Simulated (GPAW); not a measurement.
**Work function of Y2NOS MXene monolayer at several levels**

Wanted: work functions and dipole of Y2NOS MXene monolayer, with the cost of each level.

Main program and level: GPAW 26.7.0; GPAW, PAW setups; layer in a repeated cell with vacuum, relaxation of atoms and in-plane cell, in the first sound run; inputs show where later runs differ.

### Step 1. The starting structure

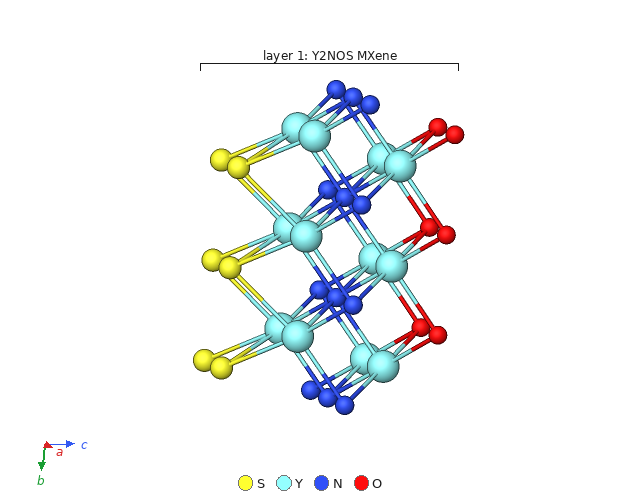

The cell as given, from the side, with the c axis across the page (sulfur yellow, yttrium teal, nitrogen blue, oxygen red). 2×3×1 cells are drawn. Some periodic images of atoms are drawn too.

The cell holds 5 atoms: 1 S, 2 Y, 1 N and 1 O. Cell: a = 3.406 Å, b = 3.406 Å, c = 23.947 Å, α = 90.0°, β = 90.0°, γ = 120.0°. Vacuum lies along c.

### Step 2. Relaxing the atoms

The atoms are relaxed first, since the surface dipole, and with it the work function, follows the positions of the outer layers.

Contents of run.py:

```python
import json
import numpy as np
from ase import Atoms
from ase.filters import FrechetCellFilter
from ase.optimize import BFGS
from gpaw import GPAW, PW

slab = Atoms(
    ['S', 'Y', 'N', 'Y', 'O'],
    positions=[
        [-0.00000, 1.96661, 9.00000],
        [1.70313, 0.98330, 10.93651],
        [0.00000, 0.00000, 12.28053],
        [-0.00000, 1.96661, 13.62455],
        [1.70313, 0.98330, 14.94718]],
    cell=[[3.40626, 0.0, 0.0], [-1.70313, 2.94991, 0.0], [0.0, 0.0, 23.9472]],
    pbc=[True, True, True])

slab.calc = GPAW(mode=PW(600), xc='PBE', kpts={'size': (9, 9, 1), 'gamma': True},
                 occupations={'name': 'fermi-dirac', 'width': 0.05}, nbands='160%',
                 convergence={'density': 1e-05}, maxiter=200,
                 symmetry={'tolerance': 1e-3}, txt='slab.txt')
result = {}
# The in-plane cell is free; stress needs a cell that repeats along all three vectors
path = []
opt = BFGS(FrechetCellFilter(slab, mask=[1, 1, 0, 0, 0, 1]), maxstep=0.2)
opt.attach(lambda: path.append((slab.get_potential_energy(), slab.positions.tolist(), slab.get_forces().tolist())))
result['relaxed'] = bool(opt.run(fmax=0.02, steps=45))
result['path'] = path
result['cell'] = slab.cell.tolist()
print('in-plane lattice', slab.cell.cellpar().round(4)[[0, 1, 5]])
energy = slab.get_potential_energy()
fermi = slab.calc.get_fermi_level()
v = slab.calc.get_electrostatic_potential().mean((0, 1)) - fermi
n = slab.calc.get_pseudo_density().mean((0, 1))
L = slab.cell[2, 2]
z = np.arange(len(v)) * L / len(v)
low, high = slab.positions[:, 2].min(), slab.positions[:, 2].max()
below, above = np.interp([low - 6.8, high + 6.8], z, v)
slopes = [np.interp(x, z, np.gradient(v, z)) for x in (low - 6.8, high + 6.8)]
eps = np.array([[slab.calc.get_eigenvalues(k, s) for k in range(len(slab.calc.get_ibz_k_points()))]
                for s in range(slab.calc.get_number_of_spins())]) - fermi
top, bottom = eps[eps < 0].max(), eps[eps > 0].min()
dipole = slab.get_dipole_moment()[2]
print(f'energy {energy:.4f} eV, Fermi level {fermi:.4f} eV, dipole {dipole:.5f} e A')
print(f'potential 6.8 A off the faces, from the Fermi level: lower {below:.4f} eV, upper {above:.4f} eV')
print(f'slope of the potential there: lower {slopes[0]:.5f}, upper {slopes[1]:.5f} eV/A')
print(f'nearest levels on the mesh: {top:.4f} and {bottom:.4f} eV')
print('magnetic moment', round(slab.get_magnetic_moment(), 3))
result.update(energy=energy, fermi=fermi, dipole=dipole, below=below, above=above, slopes=slopes, edges=[top, bottom],
              z=z.tolist(), v=v.tolist(), n=n.tolist(), positions=slab.positions.tolist(),
              forces=slab.get_forces(apply_constraint=False).tolist(), moments=slab.get_magnetic_moments().tolist())
json.dump(result, open('result.json', 'w'))
```

Command:

```bash
$ OMP_NUM_THREADS=1 OPENBLAS_NUM_THREADS=1 python run.py
```

The log of the run:

```text
Step          Energy          fmax
BFGS:    0      -34.775285        5.743826
BFGS:    1      -35.407102        4.350372
BFGS:    2      -36.269654        1.056895
BFGS:    3      -36.321522        0.908018
BFGS:    4      -36.354900        0.669151
BFGS:    5      -36.417170        0.316044
BFGS:    6      -36.423753        0.256948
BFGS:    7      -36.451969        0.203524
BFGS:    8      -36.454160        0.189634
BFGS:    9      -36.462402        0.116646
BFGS:   10      -36.465815        0.081431
BFGS:   11      -36.466435        0.028233
BFGS:   12      -36.466014        0.006746
in-plane lattice [  3.4904   3.4904 120.    ]
energy -36.4589 eV, Fermi level -2.4770 eV, dipole 0.09687 e A
potential 6.8 A off the faces, from the Fermi level: lower 6.8266 eV, upper 6.4971 eV
slope of the potential there: lower 0.06945, upper 0.06956 eV/A
nearest levels on the mesh: -0.0507 and 0.1015 eV
magnetic moment 0.0
```

Wall time 14 min (1 thread of Arm Neoverse V1, shared host); peak memory 0.47 GiB.

This step gave:

- dipole along the normal: 0.09687 e·Å
- levels nearest the Fermi level on the mesh: -0.05066, 0.1015 eV from the Fermi level

The electrostatic potential energy of an electron (without an applied field's), less the Fermi level, planar mean oscillates, so the rows of the table below give means over windows of 1 Å about each position, cut where the curve ends. Its maxima inside the range that stand out by 2 % of the span (Å: eV): 9.9: -0.115, 11.8: -5.65, 12.7: 0.339. Its minima: 9.1: -13.5, 11.0: -17.2, 12.1: -8.26, 13.9: -17.2.

The electrostatic potential energy of an electron (without an applied field's), less the Fermi level, planar mean by z; means over each step:

```csv
z (Å),"electrostatic potential energy of an electron (without an applied field's), less the Fermi level, planar mean (eV)"
0,6.69
1,6.74
2,6.81
3,6.88
4,6.95
5,7.02
6,7.08
7,7.05
8,4.80
9,-8.39
10,-2.19
11,-13.7
12,-6.42
13,-2.50
14,-14.8
15,-2.84
16,5.70
17,6.17
18,6.26
19,6.33
20,6.40
21,6.47
22,6.54
23,6.61
```

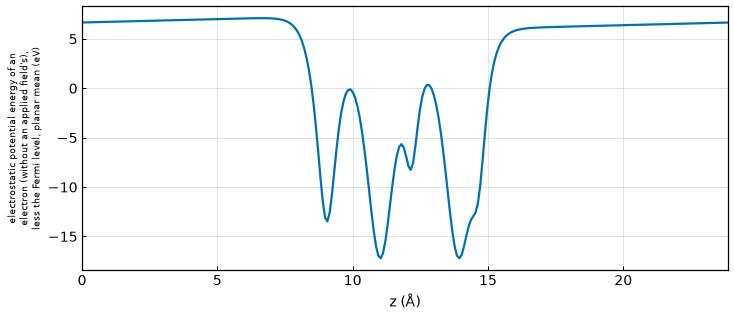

Electrostatic potential energy of an electron (without an applied field's), less the Fermi level, planar mean, plotted against z.

The pseudo valence density, planar mean oscillates, so the rows of the table below give means over windows of 2 Å about each position, cut where the curve ends. Its maxima inside the range that stand out by 2 % of the span (Å: e/Å³): 8.7: 0.343, 9.4: 0.368, 11.1: 0.864, 12.0: 0.570, 14.0: 0.977. Its minima: 9.1: 0.307, 10.1: 0.228, 11.6: 0.538, 13.0: 0.234.

The pseudo valence density, planar mean by z; means over each step:

```csv
z (Å),"pseudo valence density, planar mean (e/Å³)"
4,1.3e-6
6,6.2e-4
8,0.140
10,0.393
12,0.536
14,0.705
16,0.0736
18,1.1e-4
20,0
```

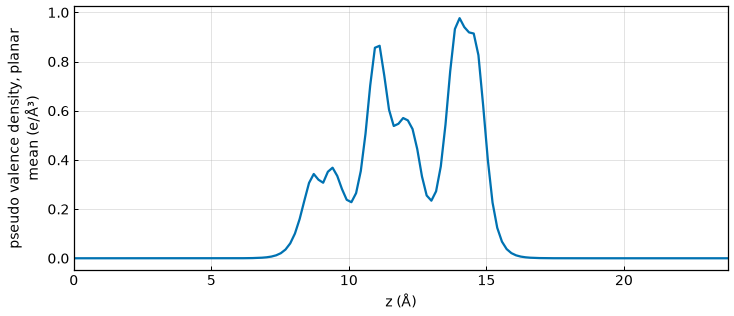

Pseudo valence density, planar mean, plotted against z.

The relaxation lowered the energy of the cell by 1.70 eV (energies extrapolated to zero smearing; the optimiser's log prints free energies). The largest force left on a free atom is 0.0067 eV/Å.

### Step 3. The slab's potential

With the geometry fixed, the planar mean of the potential gives the vacuum level on each side.

This step: GPAW, PAW setups; slab in vacuum (GPAW 26.7.0).

The cell differs from the one that the last finished run ended in (c 23.947 → 23.604 Å).

run.py: that of step 2 with these lines changed.

```diff
@@ -3,4 +3,2 @@
 from ase import Atoms
-from ase.filters import FrechetCellFilter
-from ase.optimize import BFGS
 from gpaw import GPAW, PW
@@ -10,23 +8,16 @@
     positions=[
-        [-0.00000, 1.96661, 9.00000],
-        [1.70313, 0.98330, 10.93651],
-        [0.00000, 0.00000, 12.28053],
-        [-0.00000, 1.96661, 13.62455],
-        [1.70313, 0.98330, 14.94718]],
-    cell=[[3.40626, 0.0, 0.0], [-1.70313, 2.94991, 0.0], [0.0, 0.0, 23.9472]],
-    pbc=[True, True, True])
+        [0.00000, 2.01518, 9.00000],
+        [1.74519, 1.00759, 10.98418],
+        [0.00000, 0.00000, 12.13010],
+        [0.00000, 2.01518, 13.86663],
+        [1.74519, 1.00759, 14.60400]],
+    cell=[[3.49039, 0.0, 0.0], [-1.74519, 3.02277, 0.0], [0.0, 0.0, 23.604]],
+    pbc=[True, True, False])
 
-slab.calc = GPAW(mode=PW(600), xc='PBE', kpts={'size': (9, 9, 1), 'gamma': True},
+slab.calc = GPAW(mode=PW(500), xc='PBE', kpts={'size': (9, 9, 1), 'gamma': True},
                  occupations={'name': 'fermi-dirac', 'width': 0.05}, nbands='160%',
                  convergence={'density': 1e-05}, maxiter=200,
+                 poissonsolver={'dipolelayer': 'xy'},
                  symmetry={'tolerance': 1e-3}, txt='slab.txt')
 result = {}
-# The in-plane cell is free; stress needs a cell that repeats along all three vectors
-path = []
-opt = BFGS(FrechetCellFilter(slab, mask=[1, 1, 0, 0, 0, 1]), maxstep=0.2)
-opt.attach(lambda: path.append((slab.get_potential_energy(), slab.positions.tolist(), slab.get_forces().tolist())))
-result['relaxed'] = bool(opt.run(fmax=0.02, steps=45))
-result['path'] = path
-result['cell'] = slab.cell.tolist()
-print('in-plane lattice', slab.cell.cellpar().round(4)[[0, 1, 5]])
 energy = slab.get_potential_energy()
```

The log of the run:

```text
energy -35.6885 eV, Fermi level -2.3912 eV, dipole 0.06963 e A
potential 6.8 A off the faces, from the Fermi level: lower 7.2351 eV, upper 6.0369 eV
slope of the potential there: lower -0.00051, upper 0.00027 eV/A
nearest levels on the mesh: -0.0503 and 0.1012 eV
magnetic moment 0.0
```

Run time: 73 s. Hardware: 1 thread; peak memory 0.26 GiB.

Numbers from this step:

```
dipole along the normal                    : 0.06963 e·Å
levels nearest the Fermi level on the mesh : -0.05033, 0.1012 eV from the Fermi level
upper work function                        : 6.037 eV
lower work function                        : 7.235 eV
```

The electrostatic potential energy of an electron (without an applied field's), less the Fermi level, planar mean oscillates, so the rows of the table below give means over windows of 1 Å about each position, cut where the curve ends. Its maxima inside the range that stand out by 2 % of the span (Å: eV): 0.6: 7.24, 9.8: -0.110, 11.8: -5.76, 12.7: 0.346. Its minima: 9.0: -13.4, 11.0: -17.2, 12.1: -8.30, 13.9: -17.2.

Electrostatic potential energy of an electron (without an applied field's), less the Fermi level, planar mean against z; means over each step:

```csv
z (Å),"electrostatic potential energy of an electron (without an applied field's), less the Fermi level, planar mean (eV)"
0,7.01
1,7.24
2,7.24
3,7.23
4,7.23
5,7.23
6,7.23
7,7.12
8,4.54
9,-8.50
10,-2.40
11,-13.7
12,-6.16
13,-2.89
14,-14.9
15,-2.20
16,5.66
17,6.02
18,6.03
19,6.04
20,6.04
21,6.04
22,6.04
23,6.10
```

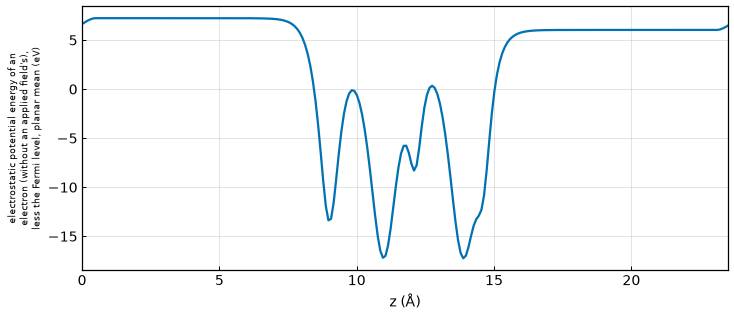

Electrostatic potential energy of an electron (without an applied field's), less the Fermi level, planar mean against z.

The pseudo valence density, planar mean oscillates, so the rows of the table below give means over windows of 1 Å about each position, cut where the curve ends. Its maxima inside the range that stand out by 2 % of the span (Å: e/Å³): 8.7: 0.343, 9.3: 0.364, 11.0: 0.874, 11.9: 0.568, 14.0: 0.977. Its minima: 9.1: 0.314, 10.0: 0.227, 11.7: 0.540, 12.8: 0.243.

Pseudo valence density, planar mean against z; means over each step:

```csv
z (Å),"pseudo valence density, planar mean (e/Å³)"
5,1.2e-5
6,2.8e-4
7,0.00681
8,0.125
9,0.333
10,0.293
11,0.709
12,0.533
13,0.337
14,0.878
15,0.458
16,0.0222
17,9.1e-4
18,4.2e-5
```

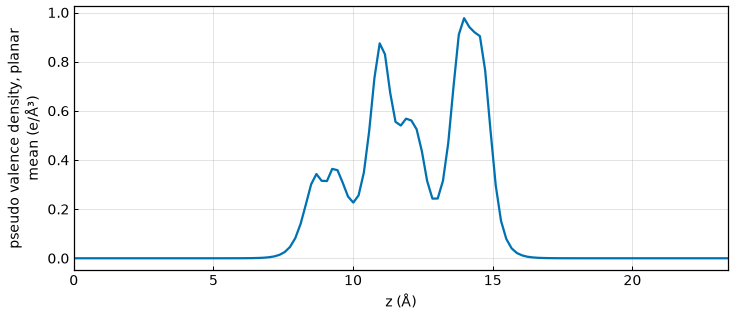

Pseudo valence density, planar mean against z.

Force by atom:

```csv
atom,x (eV/Å),y (eV/Å),z (eV/Å),size
S1,0.0000,0.0000,-0.0042,0.0042
Y2,0.0000,0.0000,-0.0309,0.0309
N3,0.0000,0.0000,0.0054,0.0054
Y4,0.0000,0.0000,-0.0484,0.0484
O5,0.0000,0.0000,-0.0723,0.0723
```

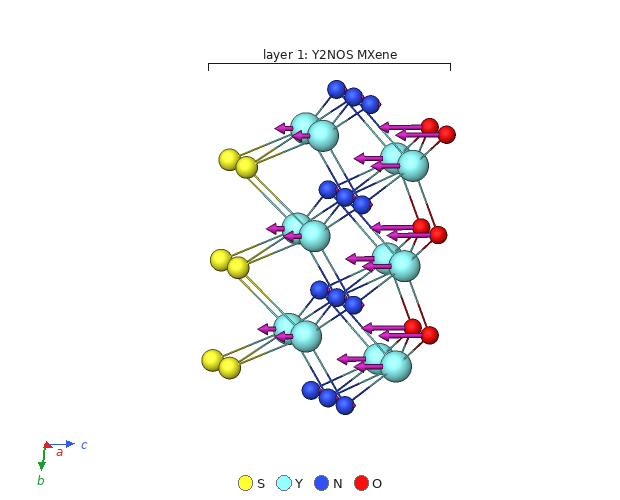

Force as arrows, the longest 0.0723 eV/Å. 2×3×1 cells are drawn. Some periodic images of atoms are drawn too.

The potential is flat to 5.1e-4 eV/Å where it is read, so the vacuum is wide enough.

### Step 4. Self-consistent run: xc = "revPBE"

The same geometry under revPBE, to see how far the functional moves the levels against the vacuum.

run.py: that of step 3 with these lines changed.

```diff
@@ -16,3 +16,3 @@
 
-slab.calc = GPAW(mode=PW(500), xc='PBE', kpts={'size': (9, 9, 1), 'gamma': True},
+slab.calc = GPAW(mode=PW(500), xc='revPBE', kpts={'size': (9, 9, 1), 'gamma': True},
                  occupations={'name': 'fermi-dirac', 'width': 0.05}, nbands='160%',
```

The log of the run:

```text
energy -34.1726 eV, Fermi level -2.2893 eV, dipole 0.07343 e A
potential 6.8 A off the faces, from the Fermi level: lower 7.1565 eV, upper 5.8931 eV
slope of the potential there: lower -0.00051, upper 0.00027 eV/A
nearest levels on the mesh: -0.0497 and 0.0991 eV
magnetic moment 0.0
```

Run time: 73 s. Hardware: 1 thread; peak memory 0.26 GiB.

Numbers from this step:

```
dipole along the normal                    : 0.07343 e·Å
levels nearest the Fermi level on the mesh : -0.04969, 0.09905 eV from the Fermi level
upper work function                        : 5.893 eV
lower work function                        : 7.157 eV
```

The electrostatic potential energy of an electron (without an applied field's), less the Fermi level, planar mean oscillates, so the rows of the table below give means over windows of 1 Å about each position, cut where the curve ends. Its maxima inside the range that stand out by 2 % of the span (Å: eV): 0.6: 7.16, 9.8: -0.176, 11.8: -5.84, 12.7: 0.253. Its minima: 9.0: -13.4, 11.0: -17.3, 12.1: -8.39, 13.9: -17.3.

Electrostatic potential energy of an electron (without an applied field's), less the Fermi level, planar mean against z; means over each step:

```csv
z (Å),"electrostatic potential energy of an electron (without an applied field's), less the Fermi level, planar mean (eV)"
0,6.92
1,7.16
2,7.16
3,7.16
4,7.16
5,7.15
6,7.15
7,7.04
8,4.48
9,-8.55
10,-2.47
11,-13.8
12,-6.24
13,-2.99
14,-15.0
15,-2.32
16,5.52
17,5.87
18,5.89
19,5.89
20,5.89
21,5.89
22,5.89
23,5.96
```

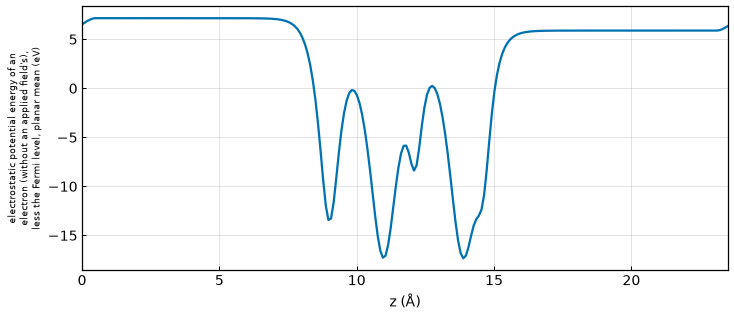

Electrostatic potential energy of an electron (without an applied field's), less the Fermi level, planar mean, plotted against z.

The pseudo valence density, planar mean oscillates, so the rows of the table below give means over windows of 1 Å about each position, cut where the curve ends. Its maxima inside the range that stand out by 2 % of the span (Å: e/Å³): 8.7: 0.343, 9.3: 0.364, 11.0: 0.874, 11.9: 0.568, 14.0: 0.977. Its minima: 9.1: 0.314, 10.0: 0.226, 11.7: 0.540, 12.8: 0.243.

Pseudo valence density, planar mean against z; means over each step:

```csv
z (Å),"pseudo valence density, planar mean (e/Å³)"
5,1.2e-5
6,2.8e-4
7,0.00671
8,0.125
9,0.333
10,0.293
11,0.709
12,0.533
13,0.336
14,0.879
15,0.458
16,0.0220
17,9.0e-4
18,4.4e-5
```

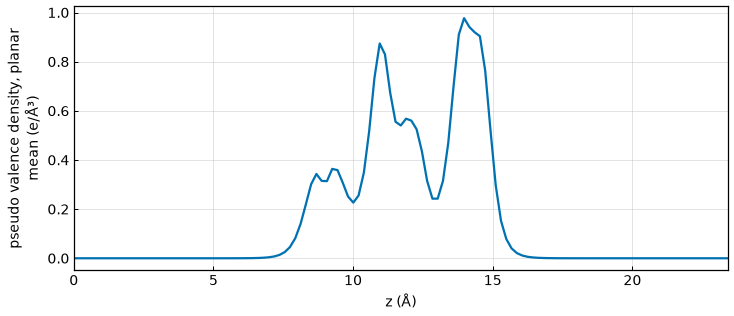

Pseudo valence density, planar mean, plotted against z.

Force by atom:

```csv
atom,x (eV/Å),y (eV/Å),z (eV/Å),size
S1,0.000,0.000,-0.114,0.114
Y2,0.000,0.000,-0.096,0.096
N3,0.000,0.000,0.015,0.015
Y4,0.000,0.000,-0.062,0.062
O5,0.000,0.000,0.068,0.068
```

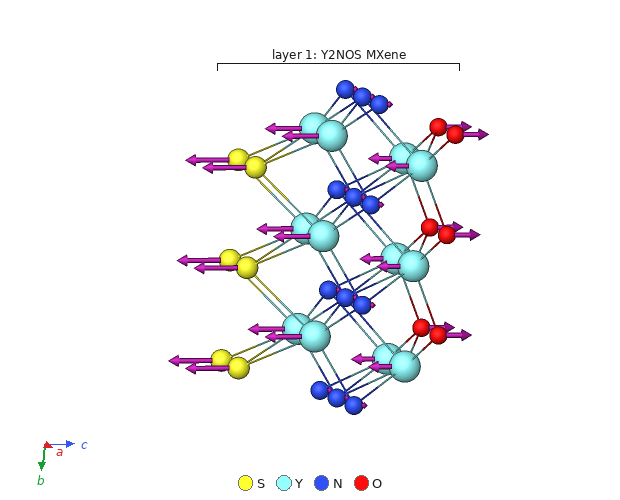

Force as arrows, the longest 0.114 eV/Å. 2×3×1 cells are drawn. Some periodic images of atoms are drawn too.

The upper face's work function is 5.893 eV, against 6.037 eV in the first plane-wave PBE run at this geometry.

### Step 5. Self-consistent run: xc = "LDA"

The same geometry under LDA, to see how far the functional moves the levels against the vacuum.

run.py: that of step 4 with these lines changed.

```diff
@@ -16,3 +16,3 @@
 
-slab.calc = GPAW(mode=PW(500), xc='revPBE', kpts={'size': (9, 9, 1), 'gamma': True},
+slab.calc = GPAW(mode=PW(500), xc='LDA', kpts={'size': (9, 9, 1), 'gamma': True},
                  occupations={'name': 'fermi-dirac', 'width': 0.05}, nbands='160%',
```

The log of the run:

```text
energy -39.1801 eV, Fermi level -2.6635 eV, dipole 0.06065 e A
potential 6.8 A off the faces, from the Fermi level: lower 7.4250 eV, upper 6.3807 eV
slope of the potential there: lower -0.00052, upper 0.00027 eV/A
nearest levels on the mesh: -0.0519 and 0.1069 eV
magnetic moment 0.0
```

Elapsed: 71 s, on 1 thread; peak memory 0.26 GiB.

This step gave:

| Item | Value |
| --- | --- |
| dipole along the normal | 0.06065 e·Å |
| levels nearest the Fermi level on the mesh | -0.05193, 0.1069 eV from the Fermi level |
| upper work function | 6.381 eV |
| lower work function | 7.425 eV |

The electrostatic potential energy of an electron (without an applied field's), less the Fermi level, planar mean oscillates, so the rows of the table below give means over windows of 2.5 Å about each position, cut where the curve ends. Its maxima inside the range that stand out by 2 % of the span (Å: eV): 0.6: 7.43, 9.8: 0.134, 11.8: -5.48, 12.7: 0.675. Its minima: 9.0: -13.2, 11.0: -16.9, 12.1: -8.02, 13.9: -16.9.

Electrostatic potential energy of an electron (without an applied field's), less the Fermi level, planar mean against z; means over each step:

```csv
z (Å),"electrostatic potential energy of an electron (without an applied field's), less the Fermi level, planar mean (eV)"
0.0,7.35
2.5,7.42
5.0,7.42
7.5,5.08
10.0,-8.01
12.5,-5.81
15.0,-3.43
17.5,6.36
20.0,6.38
22.5,6.41
```

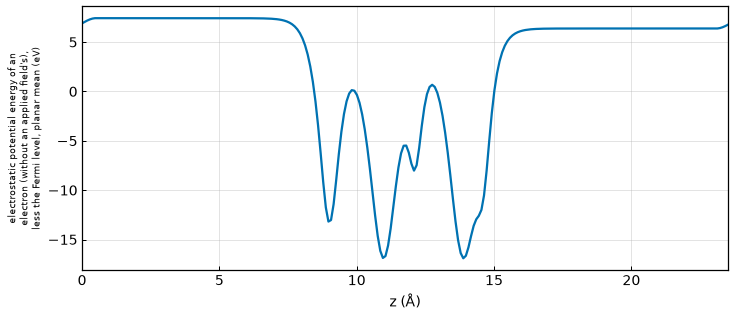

Electrostatic potential energy of an electron (without an applied field's), less the Fermi level, planar mean against z.

The upper face's work function is 6.381 eV, against 6.037 eV in the first plane-wave PBE run at this geometry.

(Continued in part 2 of 2.)

[Logs are printed without paths, hosts, clocks, repeated set-up lines and the standing remarks that a program may print on its own settings, such as how far it seeks lower states.]

[Hosts, paths, dates, database ids (printed as entryN), source tags and the programs' standing remarks are cut or masked in the printed files.]
